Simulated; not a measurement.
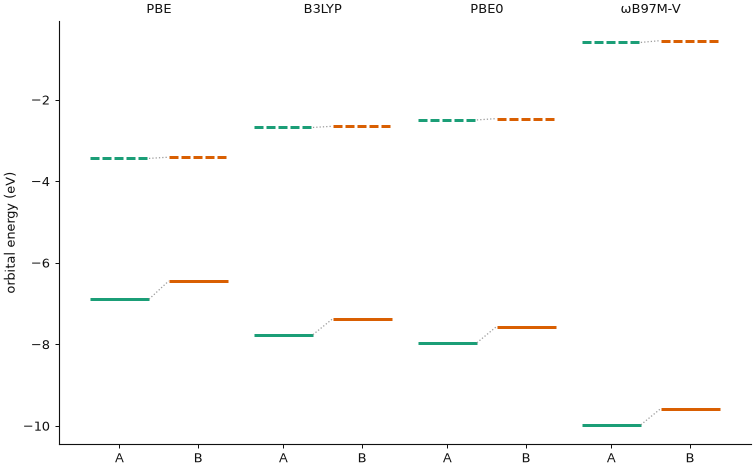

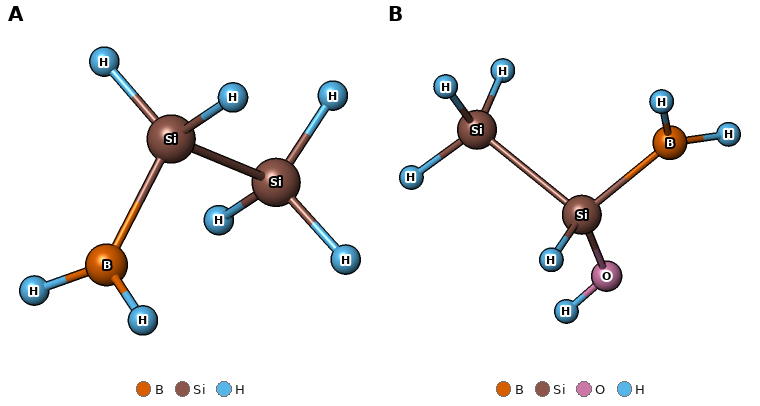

One change: A, BSi₂H₇ (SMILES B[SiH2][SiH3]), becomes B, BSi₂H₇O (SMILES B[Si@H](O)[SiH3]). H on Si is replaced by OH. HOMO (solid) and LUMO (dashed) computed in def2-TZVPP at PBE0-D4/def2-TZVP geometries, both minima by their frequencies, gas phase.

What does the change do to HOMO and LUMO?

Answer. PBE: the HOMO rises by 0.45 eV, the LUMO rises by 0.03 eV, and the separation goes from 3.45 to 3.04 eV. B3LYP: the HOMO rises by 0.39 eV, the LUMO rises by 0.03 eV, and the separation goes from 5.08 to 4.72 eV. PBE0: the HOMO rises by 0.40 eV, the LUMO rises by 0.03 eV, and the separation goes from 5.47 to 5.10 eV. ωB97M-V: the HOMO rises by 0.39 eV, the LUMO rises by 0.04 eV, and the separation goes from 9.38 to 9.03 eV.

Do the functionals agree on the effect?

Answer. They agree on the direction for both levels; the HOMO shift lies between 0.39 and 0.45 eV and the LUMO shift between 0.03 and 0.04 eV, while the separations themselves differ by up to 6.0 eV between functionals.
